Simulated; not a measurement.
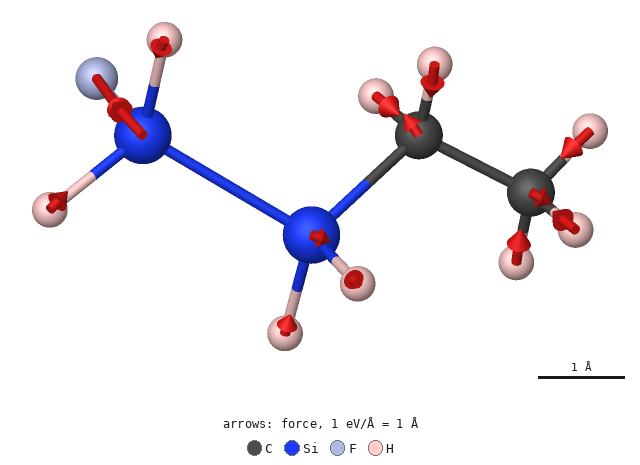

Starting geometry of C₂H₉FSi₂ with the computed forces as red arrows. The picture is a ball-and-stick view, seen at a tilt.

The start comes from PBE-D4/def2-SVP.

Computed with RKS PBE0-D4/def2-TZVP.

Input
```yaml
crystal:
  periodic: [false, false, false]
  atoms:
    - {symbol: C, position_ang: [1.683009, 0.418364, 1.562437]}
    - {symbol: C, position_ang: [0.309518, 0.482033, 0.881581]}
    - {symbol: Si, position_ang: [0.144617, -0.617462, -0.662607]}
    - {symbol: Si, position_ang: [-1.980877, -0.330360, -1.625431]}
    - {symbol: F, position_ang: [-2.170594, 1.278006, -1.946010]}
    - {symbol: H, position_ang: [2.494687, 0.729024, 0.872980]}
    - {symbol: H, position_ang: [1.730866, 1.083366, 2.449726]}
    - {symbol: H, position_ang: [1.921162, -0.609277, 1.906160]}
    - {symbol: H, position_ang: [-0.497564, 0.187670, 1.587661]}
    - {symbol: H, position_ang: [0.068141, 1.520627, 0.566143]}
    - {symbol: H, position_ang: [0.315752, -2.075620, -0.309295]}
    - {symbol: H, position_ang: [1.206240, -0.266050, -1.674507]}
    - {symbol: H, position_ang: [-3.072245, -0.737672, -0.668352]}
    - {symbol: H, position_ang: [-2.165612, -1.091850, -2.911586]}
basis:
  gaussian: {orbitals: def2-TZVP}
hamiltonian: {xc: pbe0, dispersion: d4}
relax: {f_tol: 0.005, max_steps: 150}
```

Launched with:
```bash
dft run in.yaml --threads 4 --pin off --events-out ev --progress --plain --max-ram 10444MiB
```

### What follows when this structure is relaxed?

It isn't relaxed: the largest force vector, on F5, is 1.17 eV/Å. The final displacements follow the starting forces only in part (cosine between the two patterns 0.32). The energy falls by 0.068 eV in 8 accepted moves (10 points after the start). Largest force component: 1.1 eV/Å at the start, 0.00089 eV/Å at the end. The line search rejected the trial steps at points 6, 9 of the run, counted from 0. The forces were under the threshold at step 7 (counted from 0), but the run went on from there. F5 moves most after the best rigid fit: 0.11 Å. Largest moves by element: F 0.11 Å, H 0.07 Å, Si 0.06 Å, C 0.03 Å. Among the contacts that change: Si4–F5 1.651 → 1.611 Å, C2–Si3 1.903 → 1.881 Å, Si3–H11 1.510 → 1.493 Å, C2–H10 1.112 → 1.095 Å. Bond angles that change, for instance: C2–Si3–Si4 109.9° → 112.1°.

The PBE0-D4/def2-TZVP relaxation behind this (14 atoms in its input) took 45 s of wall time on 4 threads of Arm Neoverse V1. The host was shared, and the program was a development build.
